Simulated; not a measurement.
# Single-point calculation, with input and output: MgH2

MgH2 (Fm-3m, 3 atoms in the cell), computed with DFT, PBE, plane waves, PAW, spin-polarised.

The structure was made by swapping elements on the sites of another compound; it need not be a known phase.

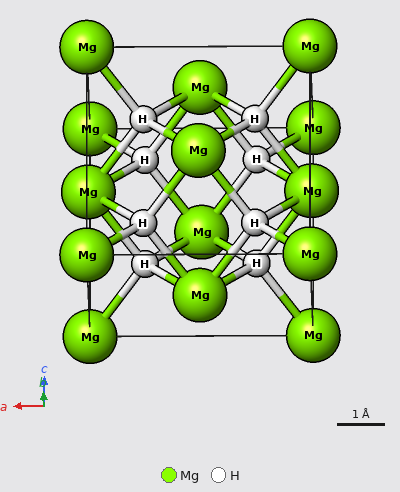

Figure 1. The structure as given in the input (ball-and-stick view of the cell 4 times as large as that of the calculation, set on its symmetry axes, seen at an oblique angle). Near neighbours in the crystal (not all of them lie inside the picture): Mg has 8 H at 2.06 Å; H has 4 Mg at 2.06 Å.

**Input**
```yaml
crystal:
  lattice:
    - [0.0, 2.3792399281, 2.3792399281]
    - [2.3792399281, 0.0, 2.3792399281]
    - [2.3792399281, 2.3792399281, 0.0]
  atoms:
    - { symbol: Mg, position: [0.0, 0.0, 0.0], spin: 3.0 }
    - { symbol: H, position: [0.25, 0.25, 0.25], spin: 2.0 }
    - { symbol: H, position: [0.75, 0.75, 0.75], spin: 1.0 }
basis:
  ecutwfc: 420
kpoints:
  mp_grid: { grid: [16, 16, 16] }
hamiltonian:
  xc: pbe
scf:
  occupations: { method: gaussian, width: 0.1 }
output:
  forces: true
  eigenvalues: true
  stress: true
magnetization:
  spin_polarized: true
```

Machine: 1 thread of Arm Neoverse V2, 24 GiB of memory available, shared host.

Run as:
```bash
dft run input.yaml --threads 1 --pin off --max-ram 2560MiB --backend cpu --events-out ev --progress --plain --runs-dir out
```

**What the program printed**
```
Engine: dft, aarch64-unknown-linux-gnu
Pseudopotentials: kind: paw
Pseudopotential: Mg, paw, valence charge 10, recommended cutoff 420 eV (normal), Mg.paw
Pseudopotential: H, paw, valence charge 1, recommended cutoff 420 eV (normal), H.paw
Functional definition: PBE
  parameter kappa = 0.804
  parameter beta = 0.06672455060314922
  exchange = pbe_x(kappa = kappa, mu = beta*pi^2/3)
  correlation = pbe_c(beta = beta)
Crystal: 3 atoms, lattice volume = 26.937 Å³
Basis set: ecut = 420 eV, 531 PW (Γ), exchange–correlation on 48×48×48 points (8 copies of the dense FFT grid, shifted against one another)
Bands: 13, of which v1, the nominal top of the filled ones, is band 6 counted from 1 (5 counted from 0)
Symmetry: 24 space group operations
Space group: F-43m (ITA 216), of the structure as read, at distance tolerance 3.0e-5 Å
Magnetic group: BNS 216.74 (UNI 1576), of the structure as read, at distance tolerance 3.0e-5 Å
k-points: 145 of 4096 (time reversal used)
Non-local potential: Mg, projectors of the file, l = 0: 3, l = 1: 2, l = 2: 1
Non-local potential: H, projectors of the file, l = 0: 2, l = 1: 1
PAW form: soft (Blöchl's): semilocal exchange-correlation on the pseudo side does not see the compensation charge
PAW one-centre angular grid: Mg, 110 points (default); XC on 64 Gauss nodes
PAW one-centre angular grid: H, 110 points (default); XC on 64 Gauss nodes
Initial density: superposition of atomic densities (chi_scale 0.1, normalization cell, long waves kept (reshape's long-wave potential 0.00 eV rms))
Starting moments: Σ|m| = 6 μB on 3 of 3 sites
Initial wavefunctions: pseudopotential atomic-orbital guess
Functional: x = pbe(κ = 0.804, μ = 0.2195149727645171), c = pbe(β = 0.06672455060314922)
SCF iter   1: F=—  HF=-1950.195878 eV  |F-HF|=—  |Δ(HF+E_count)|=         —  Δρ=2.93e-1 (↑2.93e-1 ↓2.75e-1)  dr2=1.11e0  dr2_m=1.97e1  M=0.316 μB ∫|m|=0.451 μB  β_m=0.30  ethr=3.10e-3  ⟨swp⟩=5.1  Hψ=21562  notcnv=0
preconditioner: auto → none  [metal: Δε(μ)=0.026 eV  Ē_g=15.332 eV  σ=0.100 eV  W_gap=0.15  n_scr=8 (ndim 8)  ℏωp=14.3 eV  f_vac=0.000  D(μ)=0.40/eV (n_scr^D=0)  sad-step TF]
SCF iter   2: F=—  HF=-1953.393436 eV  |F-HF|=—  |Δ(HF+E_count)|=    3.20e0  Δρ=2.08e-1 (↑2.08e-1 ↓1.99e-1)  dr2=1.05e0  dr2_m=9.96e0  M=0.150 μB ∫|m|=0.251 μB  β_m=0.30  ethr=3.10e-3  ⟨swp⟩=2.1  Hψ=7744  notcnv=0  defer=616
SCF iter   3: F=—  HF=-1954.549316 eV  |F-HF|=—  |Δ(HF+E_count)|=    1.16e0  Δρ=1.44e-1 (↑1.41e-1 ↓1.44e-1)  dr2=1.25e-1  dr2_m=4.94e0  M=0.159 μB ∫|m|=0.184 μB  β_m=0.30  ethr=3.10e-3  ⟨swp⟩=3.0  Hψ=6192  notcnv=0  defer=625
SCF iter   4: F=—  HF=-1955.123001 eV  |F-HF|=—  |Δ(HF+E_count)|=   5.74e-1  Δρ=1.01e-1 (↑9.98e-2 ↓1.01e-1)  dr2=1.20e-2  dr2_m=2.48e0  M=0.096 μB ∫|m|=0.123 μB  β_m=0.30  ethr=1.04e-3  ⟨swp⟩=2.2  Hψ=6214  notcnv=0  defer=636
SCF iter   5: F=—  HF=-1955.443175 eV  |F-HF|=—  |Δ(HF+E_count)|=   3.20e-1  Δρ=7.12e-2 (↑7.12e-2 ↓7.06e-2)  dr2=6.97e-4  dr2_m=1.24e0  M=0.071 μB ∫|m|=0.092 μB  β_m=0.30  ethr=1.00e-4  ⟨swp⟩=2.3  Hψ=6180  notcnv=0  defer=635
SCF iter   6: F=—  HF=-1955.597906 eV  |F-HF|=—  |Δ(HF+E_count)|=   1.55e-1  Δρ=5.04e-2 (↑5.04e-2 ↓5.01e-2)  dr2=4.63e-5  dr2_m=6.24e-1  M=0.055 μB ∫|m|=0.072 μB  β_m=0.30  ethr=5.81e-6  ⟨swp⟩=2.0  Hψ=4874  notcnv=0  defer=635
SCF iter   7: F=—  HF=-1955.677553 eV  |F-HF|=—  |Δ(HF+E_count)|=   7.96e-2  Δρ=3.58e-2 (↑3.56e-2 ↓3.58e-2)  dr2=2.09e-4  dr2_m=3.15e-1  M=0.039 μB ∫|m|=0.053 μB  β_m=0.30  ethr=3.86e-7  ⟨swp⟩=2.0  Hψ=5325  notcnv=0  defer=633
Mixer restart at iter 7: flushing history
spin-set hold released at iteration 7 (site moments contracting): the magnetisation degrees of freedom join the quasi-Newton model from the next iteration; the mixer history was flushed
SCF iter   8: F=—  HF=-1955.718848 eV  |F-HF|=—  |Δ(HF+E_count)|=   4.13e-2  Δρ=2.54e-2 (↑2.53e-2 ↓2.54e-2)  dr2=1.07e-4  dr2_m=1.59e-1  M=0.028 μB ∫|m|=0.040 μB  β_m=0.65  ethr=3.86e-7  ⟨swp⟩=2.0  Hψ=4941  notcnv=0  defer=632
SCF iter   9: F=—  HF=-1955.763657 eV  |F-HF|=—  |Δ(HF+E_count)|=   4.48e-2  Δρ=8.23e-4 (↑6.15e-4 ↓8.23e-4)  dr2=1.45e-5  dr2_m=1.27e-4  M=0.001 μB ∫|m|=0.007 μB  β_m=0.82  ethr=3.86e-7  ⟨swp⟩=3.1  Hψ=5881  notcnv=0  defer=632
SCF iter  10: F=—  HF=-1955.763804 eV  |F-HF|=—  |Δ(HF+E_count)|=   1.47e-4  Δρ=2.87e-4 (↑2.87e-4 ↓2.54e-4)  dr2=2.39e-7  dr2_m=1.80e-5  M=0.000 μB ∫|m|=0.003 μB  β_m=0.91  ethr=1.21e-7  ⟨swp⟩=2.5  Hψ=4455  notcnv=0  defer=632
SCF iter  11: F=—  HF=-1955.763835 eV  |F-HF|=—  |Δ(HF+E_count)|=   3.17e-5  Δρ=5.80e-5 (↑1.80e-5 ↓5.80e-5)  dr2=3.72e-7  dr2_m=3.35e-7  M=-0.000 μB ∫|m|=0.001 μB  β_m=0.89  ethr=1.99e-9  ⟨swp⟩=3.0  Hψ=5334  notcnv=0  defer=632
SCF iter  12: F=—  HF=-1955.763836 eV  |F-HF|=—  |Δ(HF+E_count)|=   6.21e-7  Δρ=1.19e-5 (↑1.19e-5 ↓7.44e-6)  dr2=9.51e-9  dr2_m=2.07e-8  M=-0.000 μB ∫|m|=0.000 μB  β_m=0.94  ethr=8.33e-10  ⟨swp⟩=8.2  Hψ=20926  notcnv=0
SCF iter  13: F=—  HF=-1955.763836 eV  |F-HF|=—  |Δ(HF+E_count)|=   1.05e-7  Δρ=2.32e-6 (↑2.32e-6 ↓1.83e-6)  dr2=8.12e-10  dr2_m=5.52e-10  M=-0.000 μB ∫|m|=0.000 μB  β_m=0.84  ethr=7.93e-11  ⟨swp⟩=5.0  Hψ=15035  notcnv=0
SCF iter  14: F=—  HF=-1955.763836 eV  |F-HF|=—  |Δ(HF+E_count)|=   3.21e-9  Δρ=5.46e-7 (↑5.28e-7 ↓5.46e-7)  dr2=8.64e-13  dr2_m=7.07e-11  M=-0.000 μB ∫|m|=0.000 μB  β_m=0.92  ethr=6.77e-12  ⟨swp⟩=3.1  Hψ=8327  notcnv=0
SCF iter  15: F=-1955.763836 eV  HF=-1955.763836 eV  |F-HF|=6.82e-13  |Δ(HF+E_count)|=  9.72e-10  Δρ=5.54e-8 (↑5.54e-8 ↓1.70e-8)  dr2=3.72e-13  dr2_m=2.57e-13  M=-0.000 μB ∫|m|=0.000 μB  ethr=1.00e-12  ⟨swp⟩=3.0  Hψ=6781  notcnv=0
SCF 1 converged in 15 iterations: F = -1955.763836 eV  dr2 = 3.72e-13
  greatest PAW one-centre occupation: 1.000 electrons in one spin orbital (limit 2), on the Mg atom at site 0 (counted from 0), in its partial waves of l = 0
```

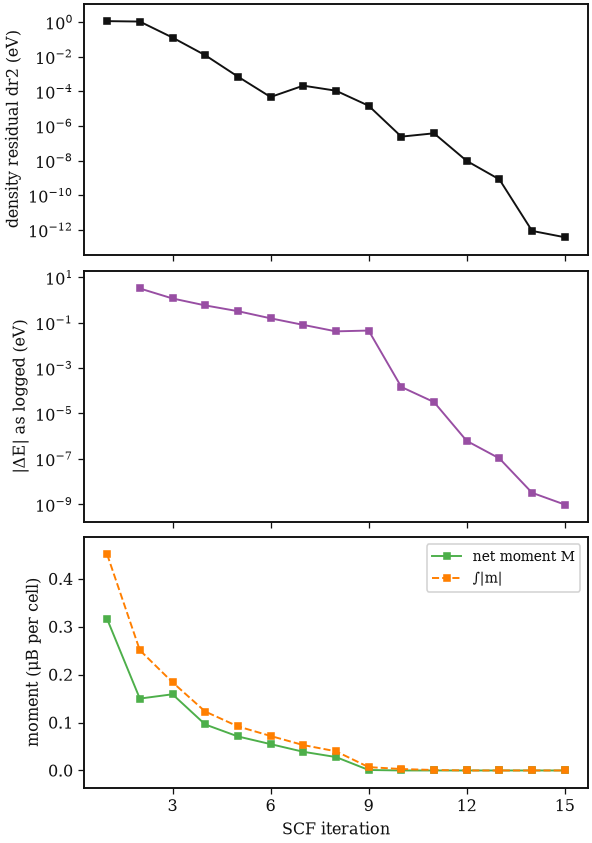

Figure 2. Convergence of the self-consistent field: density residual dr2, size of the energy change and magnetic moment against the SCF iteration. The residual comes down, with one marked jump up, by a factor of about 5, at step 7. The net moment goes from 0.3 to 0.0 μB per cell, and ∫|m| falls to zero.

```
WARN: the starting moments were not kept: the SCF closed with an absolute magnetisation of 4.7e-7 μB, where they sum to 6 μB in size (3 sites). That is at most 0.1 of that sum. Measured as dr2_m measures the in/out step, that magnetisation stands 4.4e-14 eV from none, at or under the dr2_threshold of 1.0e-7 eV: it is no larger than a step whose dr2_m would equal this threshold. The system may hold no moment; this SCF shows only that its start led to no more than that. To try another start: raise the starting moments (crystal.atoms[].spin, magnetization.per_species, magnetization.initial_magnetization, or on a non-collinear deck that types none of these the spinor_matrix: blocks that start its atoms; where the total moment is fixed, keep their sum and leave initial_magnetization as it is; typed ones take the place of any that the run laid by itself, positive ones on a crystal's lanthanoids without a Hubbard term where scf.initial_density.shell_occupations: [] is typed) or, if the notice of its spin-set hold's release reads "site moments contracting" or "site moments show no strong build", lengthen the hold (scf.mixing.spin_hold: { on: { confirm: 4 } }). Each may lead to a state that holds a moment. A second SCF, from the converged charge density, with the starting moments and any scf.initial_density.shell_occupations laid on it anew, would have followed, and was not run: the deck does not ask for one (magnetization.retry_lost_moments is false, the default). To let it run, set magnetization.retry_lost_moments: true and run the deck again, where that key's refused combinations let it; where memory then withholds it, that run's warning says so.
SCF converged after 15 iterations
Magnetization: -0.0000 μB (6.0000 up, 6.0000 down)
Absolute magnetization: 0.0000 μB (∫|ρ↑−ρ↓|, with the PAW one-centre terms)
Spin contamination: 0.0000 ħ² per cell (⟨S²⟩ above its minimum at these occupations)
Per-site moments (μB) at R_I (Å): [(-3.318913788387915e-8, 0.8499489155160552), (7.456669519688853e-8, 0.8499489155160552), (7.459335387694802e-8, 0.8499489155160552)]
Free energy (F): -1955.763836 eV
Harris-Foulkes:  -1955.763836 eV  (|F-HF|=6.82e-13)
Internal energy: -1955.762524 eV  (E = F + TS)
E sigma→0 (E₀):  -1955.763180 eV
Entropy (-TS):   -0.001312 eV (-0.437 meV/atom)
Fermi energy:    5.740462 eV
--- Per-component energies (eV) ---
  E_band       = -363.492295
  E_kinetic    = 105.042043
  E_local      = -1640.606094  (includes V_loc(G=0)·N_el)
  E_nonlocal   = 97.793597
  E_hartree    = 582.937348
  E_xc         = -47.911516
  E_vxc        = -61.884174  (∫ρ·V_xc dr)
  E_paw        = -293.595687  (= ΣΔE_a)
  E_vpaw       = -29.709859  (= ΣTr[D̂ρ^β])
  E_aug_tail   = -0.002494  (compensation charges beyond the density's cutoff)
  E_ewald      = -759.419722
  E_smearing   = -0.001312  (= −TS)
  E_closure    = -0.000000  (closes the sum)
  Σ components = -1955.763836   (vs F -1955.763836, Δ=0.00e0)
--- Forces (eV/Å), atoms counted from 1 ---
  atom   1  Mg     0.00000000    -0.00000000    -0.00000000
  atom   2  H     -0.00000000     0.00000000    -0.00000000
  atom   3  H      0.00000000    -0.00000000    -0.00000000
  max |Σ_I F_I| component: 4.52e-21 eV/Å
--- Stress (GPa, compression-positive) ---
       -0.004259       0.000000       0.000000
        0.000000      -0.004259      -0.000000
        0.000000      -0.000000      -0.004259
  P = ⅓ Tr σ = -0.0043 GPa (-0.043 kbar)
--- Band table (eV; the first three rows and the last of 290) ---
  k-point 0 ↑: bands = ["-70.7673", "-37.5122", "-37.5122", "-37.5122", "-4.2392", "6.6312", "15.0466", "15.0466", "15.0466", "17.6599", "17.6599", "17.6599", "18.3834"]
  k-point 1 ↑: bands = ["-70.7672", "-37.5129", "-37.5123", "-37.5123", "-4.1673", "6.4676", "14.6326", "14.9317", "14.9317", "17.8995", "17.8995", "17.9746", "18.2063"]
  k-point 2 ↑: bands = ["-70.7671", "-37.5150", "-37.5126", "-37.5126", "-3.9526", "5.9921", "13.8759", "14.6873", "14.6873", "17.2289", "18.4661", "18.4661", "19.1599"]
  k-point 144 ↓: bands = ["-70.7655", "-37.5249", "-37.5249", "-37.5192", "1.2719", "1.2719", "6.7586", "7.2231", "15.4783", "15.4783", "19.1229", "20.5656", "26.3866"]
```

**Results in brief**

| quantity | value |
| --- | --- |
| outcome | converged |
| space group (tolerance 0.01 Å) | Fm-3m (225) |
| electrons treated | 12 |
| free energy | −1955.7638 eV |
| Fermi energy | 5.740 eV |
| gap on the k-point mesh | none (metallic) |
| net moment of the cell | 0.00 μB |
| integrated absolute moment | 0.00 μB |
| pressure | 0.00 GPa |
| largest force (length of the vector) | under 0.001 eV/Å |
| wall time | 11 s |
| peak memory | 0.35 GiB |

**Notes**

Settings chosen away from the usual ones: magnetization set to {"spin_polarized": true}. The program warns: some starting moments were not kept.
